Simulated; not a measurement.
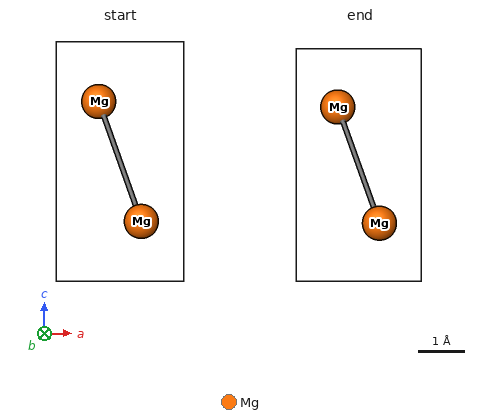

The structure of solid Mg (built on the hcp type) before (left) and after (right) a relaxation, at one scale.

A ball-and-stick model of the cell of the calculation, seen along the b axis.

Computed with an electronic-structure code, DFT LDA, scalar-relativistic, plane waves, PAW. (plane-wave cutoff 600 eV; k-point mesh 16 × 16 × 8; occupations gaussian; smearing width 0.05 eV; no spin polarisation; cell and atoms relaxed; force threshold 0.01 eV/Å; at most 60 steps)

Describe what moved and what it gained.

After 2 accepted moves (3 points after the start) the energy has fallen by 13.9 meV per atom. All forces vanish by symmetry, so only the cell relaxes. Pressure: −2.52 GPa at the start and 0.09 GPa at the end. At 1 point the geometry stayed and the basis and grid were re-selected for the new cell (energy shift of less than 0.05 meV per atom at most each time). No atom moves by more than 0.005 Å relative to the cell. The drawn cell changes as follows: a = b 3.210 → 3.140 Å (−2.2 %), c 5.213 → 5.054 Å (−3.1 %); the volume changes by −7.3 %. Among the contacts that change: Mg–Mg 3.198 → 3.110 Å, Mg–Mg 3.210 → 3.140 Å. The space group stays P6_3/mmc (No. 194).

Run time: the LDA cell relaxation behind this (2 atoms in its input) took 7.8 s (wall time) on 4 threads (processor not recorded). The program was a development build.
